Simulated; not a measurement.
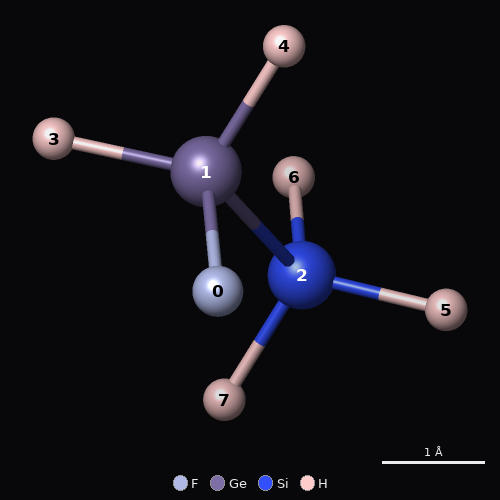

Starting geometry of the run. Atoms are numbered from 0, in the order of the input.

Input:

```yaml
crystal:
  periodic: [false, false, false]
  atoms:
    - {symbol: F, position_ang: [-2.004373, 1.117371, -0.231059]}
    - {symbol: Ge, position_ang: [-0.457342, 0.603470, -0.870639]}
    - {symbol: Si, position_ang: [0.596014, -0.672235, 0.846599]}
    - {symbol: H, position_ang: [-0.786703, -0.198712, -2.142386]}
    - {symbol: H, position_ang: [0.284002, 1.901037, -1.239474]}
    - {symbol: H, position_ang: [0.791964, 0.176125, 2.048854]}
    - {symbol: H, position_ang: [1.916964, -1.138618, 0.347730]}
    - {symbol: H, position_ang: [-0.248228, -1.845437, 1.184776]}
basis:
  gaussian: {orbitals: def2-SVP}
hamiltonian: {xc: {name: revPBE}, dispersion: d3bj}
md: {timestep: 0.5 fs, n_steps: 20, ensemble: nve, temperature: 300, initial_velocities: maxwell_boltzmann, seed: 798}
```

Command:

```sh
dft run in.yaml --threads 2 --pin off --events-out ev --progress --plain --max-ram 32768MiB --backend cpu
```

Output (its end):

```
mean field -67175.87031928 eV, -2468.6677007934 hartree, gradient 6.2e-6 eV, S^2 0.000000; 1 other end points of the search recorded, 0 dependent functions left out
the calculation of the forces begins
reference -67175.87036295 eV, -2468.6677023980 hartree; 30, 30 occupied and 59, 59 virtual orbitals, 985 factors
md step    20: t =    10.00 fs  T =    92.6 K  F+E_penalty+E_count = -67176.19212393 eV  E_kin = 0.071831 eV  conserved = -67176.12029284 eV  (26 SCF iters)
Total energy: -67176.19216759 eV, -2468.6795285006 hartree
Atom 0 at    -2.032117     1.124093    -0.215294 Å, force     0.163205    -0.147217    -0.220042 eV/Å
Atom 1 at    -0.455494     0.607352    -0.880234 Å, force    -0.189384    -0.237194    -0.441016 eV/Å
Atom 2 at     0.607658    -0.694999     0.857740 Å, force    -0.556731     0.175149     0.851528 eV/Å
Atom 3 at    -0.642205    -0.115969    -2.294047 Å, force    -0.176333     0.092460     0.585214 eV/Å
Atom 4 at     0.284973     1.920847    -1.258015 Å, force     0.116029     0.094561     0.199033 eV/Å
Atom 5 at     0.706386     0.265589     2.064630 Å, force     0.348101    -0.256177    -0.579448 eV/Å
Atom 6 at     1.934820    -1.136650     0.261437 Å, force    -0.187146    -0.044393     0.350802 eV/Å
Atom 7 at    -0.260623    -1.811555     1.509300 Å, force     0.482259     0.322811    -0.746071 eV/Å
Dipole moment:     0.396112    -0.198496    -0.074590 e Å
```

Self-consistency was reached.

The run behind this (8 atoms in its input) took 21 s of wall time on 2 threads of AMD EPYC 7R13. The host was shared, and the program was a development build.
